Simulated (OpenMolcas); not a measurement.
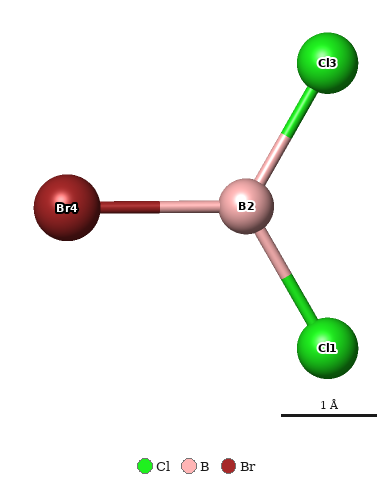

Fig. 1: The structure as given in the input (ball-and-stick view, seen on its broad side; atoms are numbered from 1 in the order of the input).

## BBrCl2: single-point calculation (part 1 of 3)

System: BBrCl2, multiplicity 3.
Method: CCSD(T)/cc-pVDZ, ROHF (OpenMolcas 26.06).

The geometry is that of the parent species in another charge or spin state. The geometry comes from this level: PBE0-D4/def2-TZVP.

Input file:
```
* BBrCl2 CCSD(T)
>>> EXPORT MOLCAS_PRINT=2

&GATEWAY
 BASLIB
 $CurrDir
 COORD
 4
 angstrom
 Cl       0.582100       0.666000       1.510800
 B        0.037200      -0.038100       0.022100
 Cl       0.444300      -1.679200      -0.365600
 Br      -1.008100       0.991100      -1.187600
 BASIS
 cc-pVDZ
 GROUP
 NoSym

&SEWARD

&SCF
 UHF
 SPIN
 3
 THRESHOLDS
 1e-10 1e-07 1e-07 1e-05
 PRORBITALS
 1 1

&RASSCF
 FILEORB
 $Project.UnaOrb
 SPIN
 3
 NACTEL
 2 0 0
 INACTIVE
 36
 RAS2
 2
 OUTORBITALS
 Canonical
 ORBLISTING
 Nothing

&MOTRA
 JOBIPH
 FROZEN
 20

&CCSDT
 CCT
 TRIPLES
 3
 ITERATIONS
 80
 ACCURACY
 1e-08
 EXTRAPOLATION
 5 4
```

Machine: 1 thread of Arm Neoverse V1, 24 GiB of memory available, shared host.

Launched with:
```bash
export MOLCAS_MEM=1860
pymolcas job.inp > job.log
```

Output:
```
--- Start Module: gateway ---

                                              &GATEWAY

                       available to each process: 1.9 GB of memory, 1 thread

 Basis Set     1 Label: CL.CC-PVDZ
 Basis set is read from library:.
 basistype.tbl is not found

 Basis Set     2 Label: B.CC-PVDZ
 Basis set is read from library:.
 basistype.tbl is not found

 Basis Set     3 Label: CL.CC-PVDZ
 Basis set is read from library:.
 basistype.tbl is not found

 Basis Set     4 Label: BR.CC-PVDZ
 Basis set is read from library:.
 basistype.tbl is not found

++    Symmetry information:
      ---------------------

                    Character Table for C1

                             E
                    a        1  x, y, xy, Rz, z, xz, Ry, yz, Rx, I
--

++    Basis set information:
      ----------------------

      Basis set label: CL.CC-PVDZ.........

      Electronic valence basis set:
      ------------------
      Associated Effective Charge  17.000000 au
      Associated Actual Charge     17.000000 au
      Nuclear Model: Point charge

      Shell  nPrim  nBasis  Cartesian Spherical Contaminant
         s      12       4        X
         p       8       3        X
         d       1       1                 X

      Basis set label: B.CC-PVDZ.........

      Electronic valence basis set:
      ------------------
      Associated Effective Charge   5.000000 au
      Associated Actual Charge      5.000000 au
      Nuclear Model: Point charge

      Shell  nPrim  nBasis  Cartesian Spherical Contaminant
         s       9       3        X
         p       4       2        X
         d       1       1                 X

      Basis set label: CL.CC-PVDZ.........

      Electronic valence basis set:
      ------------------
      Associated Effective Charge  17.000000 au
      Associated Actual Charge     17.000000 au
      Nuclear Model: Point charge

      Shell  nPrim  nBasis  Cartesian Spherical Contaminant
         s      12       4        X
         p       8       3        X
         d       1       1                 X

      Basis set label: BR.CC-PVDZ.........

      Electronic valence basis set:
      ------------------
      Associated Effective Charge  35.000000 au
      Associated Actual Charge     35.000000 au
      Nuclear Model: Point charge

      Shell  nPrim  nBasis  Cartesian Spherical Contaminant
         s      14       5        X
         p      11       4        X
         d       6       2                 X
--

++    Molecular structure info:
      -------------------------

                    ************************************************
                    **** Cartesian Coordinates / bohr, angstrom ****
                    ************************************************

     Center  Label                x              y              z                     x              y              z
        1      CL1              1.100010       1.258558       2.854998              0.582100       0.666000       1.510800
        2      B2               0.070298      -0.071999       0.041763              0.037200      -0.038100       0.022100
        3      CL3              0.839605      -3.173228      -0.690884              0.444300      -1.679200      -0.365600
        4      BR4             -1.905033       1.872908      -2.244239             -1.008100       0.991100      -1.187600

                    ***************************************
                    *    InterNuclear Distances / bohr    *
                    ***************************************

               1 CL1           2 B2            3 CL3           4 BR4
    1 CL1      0.000000
    2 B2       3.277953        0.000000
    3 CL3      5.681709        3.278144        0.000000
    4 BR4      5.950624        3.593104        5.950583        0.000000

                    *******************************************
                    *    InterNuclear Distances / angstrom    *
                    *******************************************

               1 CL1           2 B2            3 CL3           4 BR4
    1 CL1      0.000000
    2 B2       1.734618        0.000000
    3 CL3      3.006631        1.734719        0.000000
    4 BR4      3.148935        1.901389        3.148913        0.000000
--

            Nuclear Potential Energy            351.40922904 au

--- Stop Module: gateway /rc=_RC_ALL_IS_WELL_ ---

--- Start Module: seward ---

                                              &SEWARD

                       available to each process: 1.9 GB of memory, 1 thread

               SEWARD will generate:
                  Multipole Moment integrals up to order  2
                  Kinetic Energy integrals
                  Nuclear Attraction integrals (point charge)
                  One-Electron Hamiltonian integrals
                  Velocity integrals
                  Orbital angular momentum around ( -0.5113   0.5008  -0.6316 )
                  Velocity quadrupole around ( -0.5113   0.5008  -0.6316 )
                  Two-Electron Repulsion integrals

                   Integrals are discarded if absolute value <: 1.00E-14
                   Integral cutoff threshold is set to       <: 1.00E-16

            Nuclear Potential Energy            351.40922904 au

      Basis set specifications :
      Symmetry species         a
      Basis functions           77

--- Stop Module: seward /rc=_RC_ALL_IS_WELL_ ---
--- Module seward spent 1 second ---

--- Start Module: scf ---

                                                &SCF

                       available to each process: 1.9 GB of memory, 1 thread

++    Input section:
      --------------

      Header of the integral files:

      Cartesian coordinates in angstrom:
      -----------------------------------------------------
      No.  Label        X            Y            Z
      -----------------------------------------------------
       1   CL1        0.58210000   0.66600000   1.51080000
       2   B2         0.03720000  -0.03810000   0.02210000
       3   CL3        0.44430000  -1.67920000  -0.36560000
       4   BR4       -1.00810000   0.99110000  -1.18760000
      -----------------------------------------------------
      Nuclear repulsion energy =  351.40922904
--

++    Orbital specifications:
      -----------------------

      Symmetry species               1
                                     a
      Frozen orbitals                0
      Start temperature = 0.500
      End temperature   = 0.010
      Temperature Factor= 0.460
      Deleted orbitals               0
      Total number of orbitals      77
      Number of basis functions     77
--

      Molecular charge                           0.000

++    Optimization specifications:
      ----------------------------

      SCF Algorithm: Conventional USCF
      D(i)-D(i-1) density differences are used
      Number of density matrices in core                 5
      Maximum number of NDDO SCF iterations            400
      Maximum number of HF SCF iterations              400
      Threshold for SCF energy change             1.00E-10
      Threshold for density matrix                1.00E-07
      Threshold for Fock matrix                   1.00E-07
      Threshold for linear dependence             1.00E-09
      Threshold at which DIIS is turned on        1.50E-01
      Maximum depth in the DIIS procedure                5
      Maximum depth in the BFGS Hessian update          30
      Threshold at which QNR/C2DIIS is turned on  7.50E-02
      Threshold for Norm(delta) (QNR/C2DIIS)      1.00E-05
      All orbitals punched on: UHFORB
--

      Input vectors read from INPORB
      Orbital file label: *Guess orbitals

++ Convergence information
                               UHF SCF        iterations: Energy and convergence statistics

Iter     Tot. SCF        One-elec.       Two-elec.     Energy      Max Dij or  Max Fij      DNorm      TNorm      AccCon     Time
         Energy          Energy          Energy        Change      Delta Norm                                                in Sec.

 The total and one-electron energies are shifted by a value of      3000. a.u.

   1  -511.715407386 -2580.063379633  1716.938743212   0.00E+00    4.22E-01*   1.13E+01*    1.53E+01   3.72E+02   None         0.
   2  -512.532573482 -2575.551706160  1711.609903643  -8.17E-01*   3.20E-01*   2.13E-01*    1.50E+01   3.71E+02   EDIIS        0.
   3  -514.925710117 -2585.705168144  1719.370228992  -2.39E+00*   3.41E-01*   1.97E-01*    1.07E+01   3.72E+02   EDIIS        0.
   4  -515.445787167 -2585.118327588  1718.263311385  -5.20E-01*   2.47E-01*   1.78E-01*    5.20E+00   3.72E+02   EDIIS        0.
   5  -515.728487779 -2581.934455201  1714.796738386  -2.83E-01*   3.97E-01*   1.64E-01*    4.80E+00   3.71E+02   EDIIS        0.
   6  -515.902283883 -2586.050980105  1718.739467185  -1.74E-01*   4.86E-01*   1.01E-01*    2.45E+00   3.72E+02   EDIIS        0.
   7  -515.959099489 -2583.169718564  1715.801390039  -5.68E-02*   9.33E-02*   9.36E-02*    1.65E+00   3.71E+02   EDIIS        0.
   8  -515.976363385 -2584.548748058  1717.163155637  -1.73E-02*   2.38E-01*   5.08E-02*    1.09E+00   3.71E+02   EDIIS        0.
   9  -515.983405317 -2583.853749778  1716.461115426  -7.04E-03*   9.83E-02*   3.22E-02*    5.65E-01   3.71E+02   EDIIS        0.

       Fermi aufbau procedure completed!
      nOcc(alpha)=   38
      nOcc(beta) =   36

  10  -515.987293734 -2583.988214886  1716.591692116  -3.89E-03*   1.25E-01*   1.60E-02*    3.53E-01   3.71E+02   c2DIIS       0.
  11  -515.989452022 -2583.913065133  1716.514384075  -2.16E-03*   1.61E-02*   6.00E-02*    1.91E-01   3.71E+02   c2DIIS       0.
  12  -515.992144166 -2583.971903423  1716.570530221  -2.69E-03*   3.74E-02*   3.64E-03*    1.83E-01   3.71E+02   QNRc2DIIS    0.
  13  -515.992449923 -2583.851104744  1716.449425785  -3.06E-04*   1.75E-02*   1.91E-03*    1.13E-01   3.71E+02   QNRc2DIIS    0.
  14  -515.992506371 -2583.842302431  1716.440567024  -5.64E-05*   1.42E-02*   1.05E-03*    4.21E-02   3.71E+02   QNRc2DIIS    0.
  15  -515.992518877 -2583.862134320  1716.460386406  -1.25E-05*   4.24E-03*   2.25E-04*    2.63E-02   3.71E+02   QNRc2DIIS    0.
  16  -515.992520426 -2583.856021240  1716.454271778  -1.55E-06*   1.65E-03*   1.56E-04*    8.95E-03   3.71E+02   QNRc2DIIS    0.
  17  -515.992520797 -2583.856835868  1716.455086035  -3.70E-07*   5.28E-04*   4.29E-05*    4.02E-03   3.71E+02   QNRc2DIIS    0.
  18  -515.992520836 -2583.857935949  1716.456186077  -3.94E-08*   2.54E-04*   1.40E-05*    1.40E-03   3.71E+02   QNRc2DIIS    0.
  19  -515.992520842 -2583.857579426  1716.455829547  -6.54E-09*   7.65E-05*   6.36E-06*    5.79E-04   3.71E+02   QNRc2DIIS    0.
  20  -515.992520843 -2583.857671258  1716.455921379  -7.68E-10*   3.33E-05*   1.94E-06*    1.73E-04   3.71E+02   QNRc2DIIS    0.
  21  -515.992520843 -2583.857612242  1716.455862363   1.26E-10*   5.67E-05*   3.31E-06*    8.32E-05   3.71E+02   QNRc2DIIS    0.
  22  -515.992520843 -2583.857665455  1716.455915575  -2.13E-10*   1.46E-06    4.76E-07*    1.25E-04   3.71E+02   QNRc2DIIS    0.
  23  -515.992520843 -2583.857666073  1716.455916193  -4.55E-12    4.56E-06    3.61E-07*    3.51E-06   3.71E+02   QNRc2DIIS    0.
  24  -515.992520843 -2583.857660598  1716.455910719  -1.36E-11    1.33E-06    5.82E-08     1.11E-05   3.71E+02   QNRc2DIIS    0.

       Convergence after  24 Iterations
--

 *****************************************************************************************************************************
 *                                             SCF/KS-DFT Program, Final results                                             *
 *                                                       Final Results                                                       *
 *****************************************************************************************************************************

::    Total SCF energy                              -3515.9925208434
      One-electron energy                           -5583.8576605984
      Two-electron energy                            1716.4559107191
      Nuclear repulsion energy                        351.4092290359
      Kinetic energy (interpolated)                  3515.5837587294
      Virial theorem                                    1.0001162715
      Total spin, S(S+1)                                2.0198120119
      Total spin, S                                     1.0065895300
      Max non-diagonal density matrix element           0.0000005222
      Max non-diagonal Fock matrix element              0.0000000849

      All orbitals with orbital energies smaller than  E(LUMO)+0.5 are printed

++    Molecular orbitals:
      -------------------

      Title: UHF orbitals (alpha)

      Molecular orbitals for symmetry species 1: a

          Orbital            1         2         3         4         5         6         7         8         9        10
          Energy         -490.2166 -104.8115 -104.8115  -65.3513  -58.7132  -58.7059  -58.7058  -10.5395  -10.5395  -10.0024
          Occ. No.          1.0000    1.0000    1.0000    1.0000    1.0000    1.0000    1.0000    1.0000    1.0000    1.0000
```

The OpenMolcas run behind this (4 atoms in its input) took 44 s of wall time on one thread of Arm Neoverse V1. The machine was shared with other jobs.
